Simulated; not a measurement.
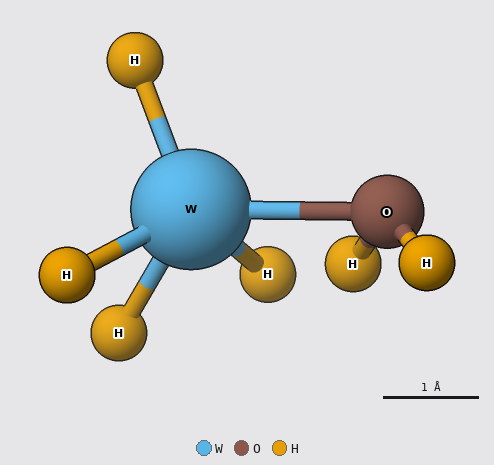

Figure 1. The structure as given in the input (ball-and-stick view, seen at a tilt). Sticks mark near contacts. Bond lengths as drawn: H–O 0.97 to 1.16 Å, H–W 1.69 to 1.76 Å and O–W 2.09 Å.

## Molecular dynamics, with input and output: WH$_{6}$O (part 1 of 3)

The run: molecular dynamics of WH$_{6}$O. Method and program: RKS r2SCAN-D4/def2-SVP.

It belongs to a series of runs on one base structure; here: dynamics from the highest image of the converged band.

## Input
```yaml
crystal:
  periodic: [false, false, false]
  atoms:
    - { symbol: W, position_ang: [-0.36752, -0.304806, 0.121881] }
    - { symbol: O, position_ang: [0.525233, 0.269836, 1.924416] }
    - { symbol: H, position_ang: [1.163987, -0.285936, 2.394439] }
    - { symbol: H, position_ang: [0.902497, 0.835753, 0.978693] }
    - { symbol: H, position_ang: [0.647622, 1.10688, -0.148098] }
    - { symbol: H, position_ang: [-2.0242, 0.118443, 0.048057] }
    - { symbol: H, position_ang: [-0.330177, -1.758946, -0.765826] }
    - { symbol: H, position_ang: [0.511359, -0.26262, -1.316364] }
basis:
  gaussian: { orbitals: def2-SVP }
hamiltonian:
  xc: r2scan
  dispersion: d4
md:
  timestep: 0.5
  n_steps: 102
  ensemble: nve
  temperature: 300.0
  initial_velocities: maxwell_boltzmann
  seed: 10635
```

Machine: 1 thread of Arm Neoverse V1, 24 GiB of memory available, shared host.

Command:
```bash
dft run input.yaml --threads 1 --pin off --max-ram 2048MiB --backend cpu --events-out ev --progress --plain --runs-dir out
```

## What the program printed
```
Engine: dft, aarch64-unknown-linux-gnu
Functional definition: r2SCAN
  parameter k0 = 0.174
  parameter k1 = 0.065
  parameter a1 = 4.9479
  exchange = r2scan_x(k0 = k0, k1 = k1, a1 = a1)
  correlation = r2scan_c
798 factors; their error is unknown
mean field evaluation 1: about -3960.8715 eV, gradient 4.2e1 eV
mean field evaluation 2: about -3953.6629 eV, gradient 7.4e1 eV
mean field evaluation 4: about -3964.2763 eV, gradient 3.9e0 eV
mean field evaluation 8: about -3964.3212 eV, gradient 2.1e-1 eV
mean field evaluation 16: about -3964.2757 eV, gradient 6.9e-4 eV
mean field -3964.27567750 eV, -145.6844440655 hartree, gradient 6.6e-5 eV, S^2 0.000000; 0 other end points of the search recorded, 0 dependent functions left out
the calculation of the forces begins
reference -3964.27569623 eV, -145.6844447538 hartree; 14, 14 occupied and 62, 62 virtual orbitals, 798 factors
md step     0: t =     0.00 fs  T =   300.0 K  F+E_penalty+E_count = -3964.30529973 eV  E_kin = 0.232668 eV  conserved = -3964.07263173 eV  (31 SCF iters)
these checks for a lower state are left out or cut short: starts, cluster_reference, orbital_swaps, neighbouring_geometries, increment
798 factors; their error is unknown
mean field -3964.27287701 eV, -145.6843411493 hartree, gradient 1.6e-5 eV, S^2 0.000000; 0 other end points of the search recorded, 0 dependent functions left out
the calculation of the forces begins
reference -3964.27289578 eV, -145.6843418391 hartree; 14, 14 occupied and 62, 62 virtual orbitals, 798 factors
md step     1: t =     0.50 fs  T =   296.4 K  F+E_penalty+E_count = -3964.30253479 eV  E_kin = 0.229906 eV  conserved = -3964.07262841 eV  (34 SCF iters, 7 dispersion substeps)
[... from here on the SCF iterations and repeated set-up lines of each step are left out, up to the last step ...]
md step     2: t =     1.00 fs  T =   286.1 K  F+E_penalty+E_count = -3964.29449922 eV  E_kin = 0.221909 eV  conserved = -3964.07258980 eV  (34 SCF iters, 7 dispersion substeps)
md step     3: t =     1.50 fs  T =   269.9 K  F+E_penalty+E_count = -3964.28186996 eV  E_kin = 0.209350 eV  conserved = -3964.07252015 eV  (34 SCF iters, 7 dispersion substeps)
md step     4: t =     2.00 fs  T =   249.4 K  F+E_penalty+E_count = -3964.26581717 eV  E_kin = 0.193389 eV  conserved = -3964.07242837 eV  (34 SCF iters, 7 dispersion substeps)
md step     5: t =     2.50 fs  T =   226.3 K  F+E_penalty+E_count = -3964.24785585 eV  E_kin = 0.175528 eV  conserved = -3964.07232788 eV  (34 SCF iters, 7 dispersion substeps)
md step     6: t =     3.00 fs  T =   203.0 K  F+E_penalty+E_count = -3964.22963477 eV  E_kin = 0.157401 eV  conserved = -3964.07223351 eV  (33 SCF iters, 7 dispersion substeps)
md step     7: t =     3.50 fs  T =   181.2 K  F+E_penalty+E_count = -3964.21270042 eV  E_kin = 0.140541 eV  conserved = -3964.07215900 eV  (33 SCF iters, 7 dispersion substeps)
md step     8: t =     4.00 fs  T =   162.7 K  F+E_penalty+E_count = -3964.19827971 eV  E_kin = 0.126166 eV  conserved = -3964.07211382 eV  (33 SCF iters, 7 dispersion substeps)
md step     9: t =     4.50 fs  T =   148.3 K  F+E_penalty+E_count = -3964.18712741 eV  E_kin = 0.115026 eV  conserved = -3964.07210175 eV  (33 SCF iters, 7 dispersion substeps)
md step    10: t =     5.00 fs  T =   138.4 K  F+E_penalty+E_count = -3964.17946567 eV  E_kin = 0.107346 eV  conserved = -3964.07212007 eV  (34 SCF iters, 7 dispersion substeps)
md step    11: t =     5.50 fs  T =   132.6 K  F+E_penalty+E_count = -3964.17502161 eV  E_kin = 0.102860 eV  conserved = -3964.07216133 eV  (33 SCF iters, 7 dispersion substeps)
md step    12: t =     6.00 fs  T =   130.1 K  F+E_penalty+E_count = -3964.17314089 eV  E_kin = 0.100925 eV  conserved = -3964.07221570 eV  (33 SCF iters, 7 dispersion substeps)
md step    13: t =     6.50 fs  T =   129.8 K  F+E_penalty+E_count = -3964.17294325 eV  E_kin = 0.100670 eV  conserved = -3964.07227296 eV  (32 SCF iters, 7 dispersion substeps)
md step    14: t =     7.00 fs  T =   130.4 K  F+E_penalty+E_count = -3964.17348680 eV  E_kin = 0.101163 eV  conserved = -3964.07232412 eV  (33 SCF iters, 7 dispersion substeps)
md step    15: t =     7.50 fs  T =   130.9 K  F+E_penalty+E_count = -3964.17391574 eV  E_kin = 0.101554 eV  conserved = -3964.07236217 eV  (33 SCF iters, 7 dispersion substeps)
md step    16: t =     8.00 fs  T =   130.5 K  F+E_penalty+E_count = -3964.17357714 eV  E_kin = 0.101195 eV  conserved = -3964.07238253 eV  (33 SCF iters, 7 dispersion substeps)
md step    17: t =     8.50 fs  T =   128.6 K  F+E_penalty+E_count = -3964.17209818 eV  E_kin = 0.099715 eV  conserved = -3964.07238343 eV  (33 SCF iters, 7 dispersion substeps)
md step    18: t =     9.00 fs  T =   125.1 K  F+E_penalty+E_count = -3964.16941843 eV  E_kin = 0.097053 eV  conserved = -3964.07236561 eV  (46 SCF iters, 7 dispersion substeps)
md step    19: t =     9.50 fs  T =   120.5 K  F+E_penalty+E_count = -3964.16577735 eV  E_kin = 0.093445 eV  conserved = -3964.07233243 eV  (34 SCF iters, 7 dispersion substeps)
md step    20: t =    10.00 fs  T =   115.2 K  F+E_penalty+E_count = -3964.16166102 eV  E_kin = 0.089372 eV  conserved = -3964.07228927 eV  (34 SCF iters, 7 dispersion substeps)
md step    21: t =    10.50 fs  T =   110.2 K  F+E_penalty+E_count = -3964.15772023 eV  E_kin = 0.085478 eV  conserved = -3964.07224235 eV  (34 SCF iters, 7 dispersion substeps)
md step    22: t =    11.00 fs  T =   106.3 K  F+E_penalty+E_count = -3964.15467517 eV  E_kin = 0.082478 eV  conserved = -3964.07219684 eV  (34 SCF iters, 7 dispersion substeps)
md step    23: t =    11.50 fs  T =   104.5 K  F+E_penalty+E_count = -3964.15322450 eV  E_kin = 0.081066 eV  conserved = -3964.07215806 eV  (36 SCF iters, 7 dispersion substeps)
md step    24: t =    12.00 fs  T =   105.5 K  F+E_penalty+E_count = -3964.15396253 eV  E_kin = 0.081832 eV  conserved = -3964.07213020 eV  (35 SCF iters, 7 dispersion substeps)
md step    25: t =    12.50 fs  T =   109.8 K  F+E_penalty+E_count = -3964.15731169 eV  E_kin = 0.085195 eV  conserved = -3964.07211660 eV  (35 SCF iters, 7 dispersion substeps)
md step    26: t =    13.00 fs  T =   117.8 K  F+E_penalty+E_count = -3964.16346860 eV  E_kin = 0.091349 eV  conserved = -3964.07211984 eV  (36 SCF iters, 7 dispersion substeps)
md step    27: t =    13.50 fs  T =   129.2 K  F+E_penalty+E_count = -3964.17236382 eV  E_kin = 0.100223 eV  conserved = -3964.07214110 eV  (34 SCF iters, 7 dispersion substeps)
md step    28: t =    14.00 fs  T =   143.7 K  F+E_penalty+E_count = -3964.18364139 eV  E_kin = 0.111461 eV  conserved = -3964.07218047 eV  (34 SCF iters, 7 dispersion substeps)
md step    29: t =    14.50 fs  T =   160.4 K  F+E_penalty+E_count = -3964.19666348 eV  E_kin = 0.124428 eV  conserved = -3964.07223580 eV  (34 SCF iters, 7 dispersion substeps)
md step    30: t =    15.00 fs  T =   178.3 K  F+E_penalty+E_count = -3964.21055110 eV  E_kin = 0.138249 eV  conserved = -3964.07230195 eV  (34 SCF iters, 7 dispersion substeps)
md step    31: t =    15.50 fs  T =   195.9 K  F+E_penalty+E_count = -3964.22426739 eV  E_kin = 0.151897 eV  conserved = -3964.07237086 eV  (34 SCF iters, 7 dispersion substeps)
md step    32: t =    16.00 fs  T =   211.9 K  F+E_penalty+E_count = -3964.23674333 eV  E_kin = 0.164311 eV  conserved = -3964.07243270 eV  (34 SCF iters, 7 dispersion substeps)
md step    33: t =    16.50 fs  T =   225.1 K  F+E_penalty+E_count = -3964.24703440 eV  E_kin = 0.174557 eV  conserved = -3964.07247696 eV  (34 SCF iters, 7 dispersion substeps)
md step    34: t =    17.00 fs  T =   234.7 K  F+E_penalty+E_count = -3964.25448803 eV  E_kin = 0.181994 eV  conserved = -3964.07249365 eV  (34 SCF iters, 7 dispersion substeps)
md step    35: t =    17.50 fs  T =   240.4 K  F+E_penalty+E_count = -3964.25889439 eV  E_kin = 0.186418 eV  conserved = -3964.07247609 eV  (33 SCF iters, 7 dispersion substeps)
md step    36: t =    18.00 fs  T =   242.6 K  F+E_penalty+E_count = -3964.26058744 eV  E_kin = 0.188164 eV  conserved = -3964.07242328 eV  (33 SCF iters, 7 dispersion substeps)
md step    37: t =    18.50 fs  T =   242.6 K  F+E_penalty+E_count = -3964.26046588 eV  E_kin = 0.188128 eV  conserved = -3964.07233830 eV  (33 SCF iters, 7 dispersion substeps)
md step    38: t =    19.00 fs  T =   242.0 K  F+E_penalty+E_count = -3964.25992856 eV  E_kin = 0.187697 eV  conserved = -3964.07223121 eV  (33 SCF iters, 7 dispersion substeps)
md step    39: t =    19.50 fs  T =   243.2 K  F+E_penalty+E_count = -3964.26071969 eV  E_kin = 0.188604 eV  conserved = -3964.07211560 eV  (33 SCF iters, 7 dispersion substeps)
md step    40: t =    20.00 fs  T =   248.5 K  F+E_penalty+E_count = -3964.26471930 eV  E_kin = 0.192713 eV  conserved = -3964.07200593 eV  (33 SCF iters, 7 dispersion substeps)
md step    41: t =    20.50 fs  T =   260.2 K  F+E_penalty+E_count = -3964.27371745 eV  E_kin = 0.201802 eV  conserved = -3964.07191588 eV  (33 SCF iters, 7 dispersion substeps)
md step    42: t =    21.00 fs  T =   280.2 K  F+E_penalty+E_count = -3964.28920396 eV  E_kin = 0.217347 eV  conserved = -3964.07185723 eV  (33 SCF iters, 7 dispersion substeps)
md step    43: t =    21.50 fs  T =   309.9 K  F+E_penalty+E_count = -3964.31219547 eV  E_kin = 0.240358 eV  conserved = -3964.07183769 eV  (33 SCF iters, 7 dispersion substeps)
md step    44: t =    22.00 fs  T =   349.8 K  F+E_penalty+E_count = -3964.34312798 eV  E_kin = 0.271270 eV  conserved = -3964.07185845 eV  (33 SCF iters, 7 dispersion substeps)
md step    45: t =    22.50 fs  T =   399.6 K  F+E_penalty+E_count = -3964.38184045 eV  E_kin = 0.309925 eV  conserved = -3964.07191543 eV  (33 SCF iters, 7 dispersion substeps)
md step    46: t =    23.00 fs  T =   458.6 K  F+E_penalty+E_count = -3964.42764103 eV  E_kin = 0.355641 eV  conserved = -3964.07200019 eV  (33 SCF iters, 7 dispersion substeps)
md step    47: t =    23.50 fs  T =   525.2 K  F+E_penalty+E_count = -3964.47944121 eV  E_kin = 0.407341 eV  conserved = -3964.07209990 eV  (33 SCF iters, 7 dispersion substeps)
md step    48: t =    24.00 fs  T =   597.9 K  F+E_penalty+E_count = -3964.53594604 eV  E_kin = 0.463746 eV  conserved = -3964.07220036 eV  (33 SCF iters, 7 dispersion substeps)
md step    49: t =    24.50 fs  T =   675.1 K  F+E_penalty+E_count = -3964.59586630 eV  E_kin = 0.523579 eV  conserved = -3964.07228701 eV  (33 SCF iters, 9 dispersion substeps)
md step    50: t =    25.00 fs  T =   755.3 K  F+E_penalty+E_count = -3964.65811587 eV  E_kin = 0.585764 eV  conserved = -3964.07235165 eV  (33 SCF iters, 9 dispersion substeps)
md step    51: t =    25.50 fs  T =   837.5 K  F+E_penalty+E_count = -3964.72192284 eV  E_kin = 0.649528 eV  conserved = -3964.07239478 eV  (33 SCF iters, 9 dispersion substeps)
md step    52: t =    26.00 fs  T =   921.1 K  F+E_penalty+E_count = -3964.78682769 eV  E_kin = 0.714407 eV  conserved = -3964.07242095 eV  (33 SCF iters, 9 dispersion substeps)
md step    53: t =    26.50 fs  T =  1005.9 K  F+E_penalty+E_count = -3964.85258687 eV  E_kin = 0.780142 eV  conserved = -3964.07244534 eV  (33 SCF iters, 9 dispersion substeps)
md step    54: t =    27.00 fs  T =  1091.5 K  F+E_penalty+E_count = -3964.91898352 eV  E_kin = 0.846506 eV  conserved = -3964.07247798 eV  (33 SCF iters, 9 dispersion substeps)
md step    55: t =    27.50 fs  T =  1177.4 K  F+E_penalty+E_count = -3964.98565615 eV  E_kin = 0.913126 eV  conserved = -3964.07253029 eV  (33 SCF iters, 11 dispersion substeps)
md step    56: t =    28.00 fs  T =  1262.8 K  F+E_penalty+E_count = -3965.05196246 eV  E_kin = 0.979357 eV  conserved = -3964.07260560 eV  (33 SCF iters, 11 dispersion substeps)
md step    57: t =    28.50 fs  T =  1346.4 K  F+E_penalty+E_count = -3965.11694619 eV  E_kin = 1.044248 eV  conserved = -3964.07269829 eV  (33 SCF iters, 11 dispersion substeps)
md step    58: t =    29.00 fs  T =  1426.9 K  F+E_penalty+E_count = -3965.17944511 eV  E_kin = 1.106654 eV  conserved = -3964.07279065 eV  (33 SCF iters, 11 dispersion substeps)
md step    59: t =    29.50 fs  T =  1502.7 K  F+E_penalty+E_count = -3965.23833756 eV  E_kin = 1.165470 eV  conserved = -3964.07286741 eV  (33 SCF iters, 11 dispersion substeps)
md step    60: t =    30.00 fs  T =  1572.9 K  F+E_penalty+E_count = -3965.29276357 eV  E_kin = 1.219843 eV  conserved = -3964.07292086 eV  (33 SCF iters, 11 dispersion substeps)
md step    61: t =    30.50 fs  T =  1636.6 K  F+E_penalty+E_count = -3965.34225238 eV  E_kin = 1.269305 eV  conserved = -3964.07294766 eV  (33 SCF iters, 11 dispersion substeps)
md step    62: t =    31.00 fs  T =  1694.0 K  F+E_penalty+E_count = -3965.38676995 eV  E_kin = 1.313822 eV  conserved = -3964.07294767 eV  (33 SCF iters, 11 dispersion substeps)
md step    63: t =    31.50 fs  T =  1745.6 K  F+E_penalty+E_count = -3965.42670810 eV  E_kin = 1.353786 eV  conserved = -3964.07292163 eV  (33 SCF iters, 11 dispersion substeps)
md step    64: t =    32.00 fs  T =  1792.2 K  F+E_penalty+E_count = -3965.46284009 eV  E_kin = 1.389967 eV  conserved = -3964.07287331 eV  (33 SCF iters, 11 dispersion substeps)
md step    65: t =    32.50 fs  T =  1835.4 K  F+E_penalty+E_count = -3965.49624328 eV  E_kin = 1.423435 eV  conserved = -3964.07280834 eV  (33 SCF iters, 13 dispersion substeps)
md step    66: t =    33.00 fs  T =  1876.7 K  F+E_penalty+E_count = -3965.52821548 eV  E_kin = 1.455485 eV  conserved = -3964.07273073 eV  (31 SCF iters, 13 dispersion substeps)
md step    67: t =    33.50 fs  T =  1918.1 K  F+E_penalty+E_count = -3965.56021523 eV  E_kin = 1.487572 eV  conserved = -3964.07264315 eV  (33 SCF iters, 13 dispersion substeps)
md step    68: t =    34.00 fs  T =  1961.5 K  F+E_penalty+E_count = -3965.59381924 eV  E_kin = 1.521271 eV  conserved = -3964.07254821 eV  (33 SCF iters, 13 dispersion substeps)
md step    69: t =    34.50 fs  T =  2009.2 K  F+E_penalty+E_count = -3965.63067374 eV  E_kin = 1.558222 eV  conserved = -3964.07245194 eV  (33 SCF iters, 13 dispersion substeps)
md step    70: t =    35.00 fs  T =  2063.1 K  F+E_penalty+E_count = -3965.67240173 eV  E_kin = 1.600038 eV  conserved = -3964.07236402 eV  (33 SCF iters, 13 dispersion substeps)
md step    71: t =    35.50 fs  T =  2125.1 K  F+E_penalty+E_count = -3965.72045371 eV  E_kin = 1.648156 eV  conserved = -3964.07229728 eV  (33 SCF iters, 13 dispersion substeps)
md step    72: t =    36.00 fs  T =  2196.7 K  F+E_penalty+E_count = -3965.77590906 eV  E_kin = 1.703642 eV  conserved = -3964.07226722 eV  (33 SCF iters, 13 dispersion substeps)
md step    73: t =    36.50 fs  T =  2278.3 K  F+E_penalty+E_count = -3965.83924783 eV  E_kin = 1.766960 eV  conserved = -3964.07228754 eV  (33 SCF iters, 13 dispersion substeps)
md step    74: t =    37.00 fs  T =  2369.6 K  F+E_penalty+E_count = -3965.91015124 eV  E_kin = 1.837785 eV  conserved = -3964.07236664 eV  (33 SCF iters, 13 dispersion substeps)
md step    75: t =    37.50 fs  T =  2469.0 K  F+E_penalty+E_count = -3965.98738594 eV  E_kin = 1.914881 eV  conserved = -3964.07250532 eV  (32 SCF iters, 13 dispersion substeps)
md step    76: t =    38.00 fs  T =  2573.8 K  F+E_penalty+E_count = -3966.06880280 eV  E_kin = 1.996107 eV  conserved = -3964.07269593 eV  (33 SCF iters, 13 dispersion substeps)
md step    77: t =    38.50 fs  T =  2680.0 K  F+E_penalty+E_count = -3966.15145867 eV  E_kin = 2.078534 eV  conserved = -3964.07292472 eV  (33 SCF iters, 13 dispersion substeps)
md step    78: t =    39.00 fs  T =  2783.4 K  F+E_penalty+E_count = -3966.23183890 eV  E_kin = 2.158665 eV  conserved = -3964.07317351 eV  (33 SCF iters, 13 dispersion substeps)
md step    79: t =    39.50 fs  T =  2878.8 K  F+E_penalty+E_count = -3966.30613953 eV  E_kin = 2.232716 eV  conserved = -3964.07342371 eV  (32 SCF iters, 13 dispersion substeps)
md step    80: t =    40.00 fs  T =  2961.6 K  F+E_penalty+E_count = -3966.37055831 eV  E_kin = 2.296901 eV  conserved = -3964.07365762 eV  (33 SCF iters, 13 dispersion substeps)
md step    81: t =    40.50 fs  T =  3027.1 K  F+E_penalty+E_count = -3966.42157870 eV  E_kin = 2.347724 eV  conserved = -3964.07385467 eV  (33 SCF iters, 13 dispersion substeps)
md step    82: t =    41.00 fs  T =  3071.7 K  F+E_penalty+E_count = -3966.45627913 eV  E_kin = 2.382287 eV  conserved = -3964.07399205 eV  (33 SCF iters, 13 dispersion substeps)
md step    83: t =    41.50 fs  T =  3092.8 K  F+E_penalty+E_count = -3966.47266589 eV  E_kin = 2.398618 eV  conserved = -3964.07404786 eV  (33 SCF iters, 13 dispersion substeps)
md step    84: t =    42.00 fs  T =  3089.4 K  F+E_penalty+E_count = -3966.46999176 eV  E_kin = 2.395987 eV  conserved = -3964.07400462 eV  (33 SCF iters, 13 dispersion substeps)
md step    85: t =    42.50 fs  T =  3062.5 K  F+E_penalty+E_count = -3966.44901139 eV  E_kin = 2.375157 eV  conserved = -3964.07385420 eV  (31 SCF iters, 13 dispersion substeps)
md step    86: t =    43.00 fs  T =  3015.2 K  F+E_penalty+E_count = -3966.41209687 eV  E_kin = 2.338493 eV  conserved = -3964.07360393 eV  (32 SCF iters, 13 dispersion substeps)
md step    87: t =    43.50 fs  T =  2952.5 K  F+E_penalty+E_count = -3966.36314638 eV  E_kin = 2.289873 eV  conserved = -3964.07327320 eV  (32 SCF iters, 13 dispersion substeps)
md step    88: t =    44.00 fs  T =  2881.0 K  F+E_penalty+E_count = -3966.30727902 eV  E_kin = 2.234378 eV  conserved = -3964.07290132 eV  (32 SCF iters, 13 dispersion substeps)
md step    89: t =    44.50 fs  T =  2807.9 K  F+E_penalty+E_count = -3966.25024700 eV  E_kin = 2.177703 eV  conserved = -3964.07254358 eV  (32 SCF iters, 13 dispersion substeps)
md step    90: t =    45.00 fs  T =  2740.4 K  F+E_penalty+E_count = -3966.19761244 eV  E_kin = 2.125355 eV  conserved = -3964.07225790 eV  (31 SCF iters, 13 dispersion substeps)
md step    91: t =    45.50 fs  T =  2684.2 K  F+E_penalty+E_count = -3966.15386653 eV  E_kin = 2.081773 eV  conserved = -3964.07209367 eV  (32 SCF iters, 13 dispersion substeps)
md step    92: t =    46.00 fs  T =  2642.7 K  F+E_penalty+E_count = -3966.12168140 eV  E_kin = 2.049606 eV  conserved = -3964.07207545 eV  (31 SCF iters, 13 dispersion substeps)
md step    93: t =    46.50 fs  T =  2616.6 K  F+E_penalty+E_count = -3966.10154303 eV  E_kin = 2.029354 eV  conserved = -3964.07218951 eV  (31 SCF iters, 13 dispersion substeps)
md step    94: t =    47.00 fs  T =  2604.0 K  F+E_penalty+E_count = -3966.09194274 eV  E_kin = 2.019554 eV  conserved = -3964.07238915 eV  (30 SCF iters, 13 dispersion substeps)
md step    95: t =    47.50 fs  T =  2601.3 K  F+E_penalty+E_count = -3966.09006395 eV  E_kin = 2.017452 eV  conserved = -3964.07261202 eV  (31 SCF iters, 13 dispersion substeps)
md step    96: t =    48.00 fs  T =  2604.5 K  F+E_penalty+E_count = -3966.09271490 eV  E_kin = 2.019914 eV  conserved = -3964.07280058 eV  (31 SCF iters, 13 dispersion substeps)
md step    97: t =    48.50 fs  T =  2610.1 K  F+E_penalty+E_count = -3966.09719703 eV  E_kin = 2.024278 eV  conserved = -3964.07291945 eV  (30 SCF iters, 13 dispersion substeps)
md step    98: t =    49.00 fs  T =  2616.0 K  F+E_penalty+E_count = -3966.10186141 eV  E_kin = 2.028902 eV  conserved = -3964.07295915 eV  (30 SCF iters, 13 dispersion substeps)
md step    99: t =    49.50 fs  T =  2621.8 K  F+E_penalty+E_count = -3966.10627579 eV  E_kin = 2.033344 eV  conserved = -3964.07293132 eV  (31 SCF iters, 13 dispersion substeps)
md step   100: t =    50.00 fs  T =  2628.1 K  F+E_penalty+E_count = -3966.11107328 eV  E_kin = 2.038214 eV  conserved = -3964.07285905 eV  (31 SCF iters, 13 dispersion substeps)
md step   101: t =    50.50 fs  T =  2636.6 K  F+E_penalty+E_count = -3966.11762026 eV  E_kin = 2.044853 eV  conserved = -3964.07276721 eV  (31 SCF iters, 13 dispersion substeps)
these checks for a lower state are left out or cut short: starts, cluster_reference, orbital_swaps, neighbouring_geometries, increment
798 factors; their error is unknown
mean field -3966.09656308 eV, -145.7513603765 hartree, gradient 1.6e-5 eV, S^2 0.000000; 0 other end points of the search recorded, 0 dependent functions left out
the calculation of the forces begins
reference -3966.09658189 eV, -145.7513610678 hartree; 14, 14 occupied and 62, 62 virtual orbitals, 798 factors
798 factors; their error is unknown
mean field evaluation 832: about -3966.0965 eV, gradient 2.0e-1 eV
mean field -3966.09656308 eV, -145.7513603765 hartree, gradient 2.2e-5 eV, S^2 0.000000; 1 other end points of the search recorded, 0 dependent functions left out
the calculation of the forces begins
reference -3966.09658189 eV, -145.7513610678 hartree; 14, 14 occupied and 62, 62 virtual orbitals, 798 factors
md step   102: t =    51.00 fs  T =  2649.6 K  F+E_penalty+E_count = -3966.12763525 eV  E_kin = 2.054956 eV  conserved = -3964.07267936 eV  (31 SCF iters, 13 dispersion substeps)
```

Cost: the r2SCAN-D4/def2-SVP dynamics run behind this (8 atoms in its input) took 8.1 min of wall time on one thread of Arm Neoverse V1. The machine was shared with other jobs. The program was a development build.
